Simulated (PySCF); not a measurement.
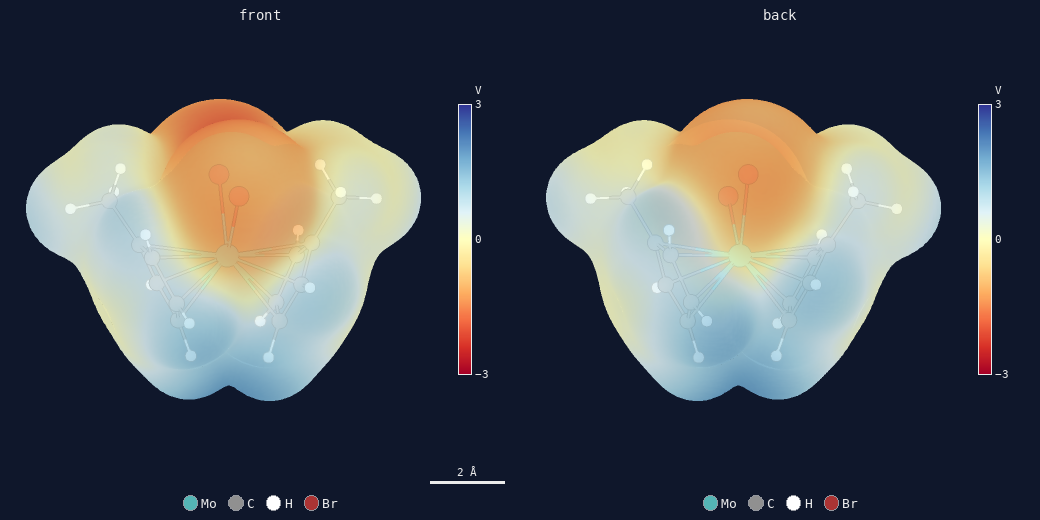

The picture shows: C$_{12}$H$_{14}$Br$_{2}$Mo (Mo(C5H4Me)2Br2). The molecular electrostatic potential painted on the density surface at 0.002 e/bohr³, seen from the front and from behind; the colour scale runs from red (negative) to blue (positive).

Geometry: PBE0-D3(BJ)/def2-SVP; core potentials replace the inner electrons of Mo.

Theory: PBE0/def2-SVPD, SCF density, gas phase, scalar-relativistic core potentials on the heavy atoms (PySCF).

Input file:

```
{"job": {"kind": "uv", "xc": "PBE0", "basis": "def2-SVPD", "ip": false, "nstates": 10}, "charge": 0, "multiplicity": 1}
Mo    -0.037980     0.094681     0.019073
C      0.314371     0.253752     2.314073
C      1.613106     0.515011     2.995084
C     -0.671406     1.212471     1.891659
C     -1.790074     0.486768     1.418066
C     -1.514563    -0.915193     1.535952
C     -0.238894    -1.044147     2.100780
H      2.400788    -0.123134     2.567746
H      1.515734     0.283692     4.068486
H      1.920706     1.560100     2.878597
H     -0.574289     2.293789     1.956153
H     -2.715820     0.930244     1.060209
H     -2.166827    -1.734111     1.238037
H      0.283092    -1.980040     2.283223
C      0.201583    -0.412040    -2.325254
C      1.300744    -1.102717    -3.051842
C     -0.957872    -1.006395    -1.730736
C     -1.806578     0.061710    -1.301091
C     -1.140233     1.309237    -1.543796
C      0.079682     0.989335    -2.190373
H      2.268426    -0.628563    -2.838635
H      1.107429    -1.032603    -4.135540
H      1.371129    -2.158945    -2.768679
H     -1.183694    -2.070634    -1.717661
H     -2.816302    -0.061290    -0.919368
H     -1.514896     2.311473    -1.347760
H      0.838987     1.705243    -2.493275
Br     1.888866     1.843151     0.040768
Br     1.905284    -1.623044     0.026615
```

Command:

```sh
OMP_NUM_THREADS=2 python probes_run.py task.json out
```

### Where is the surface potential most negative and most positive?

The most negative region (about −2.0 V) lies over Br28 and Br29, the most positive (about +1.9 V) over H12 and H25.

### How polar is the molecule by this calculation?

Its dipole moment is 6.64 D.

A run of the TDDFT PBE0/def2-SVPD calculation behind this (29 atoms in its input) took 4 min on 2 threads of AMD EPYC 9R45, with a peak memory of 4.4 GiB. The host was shared with other jobs, which can slow a run.
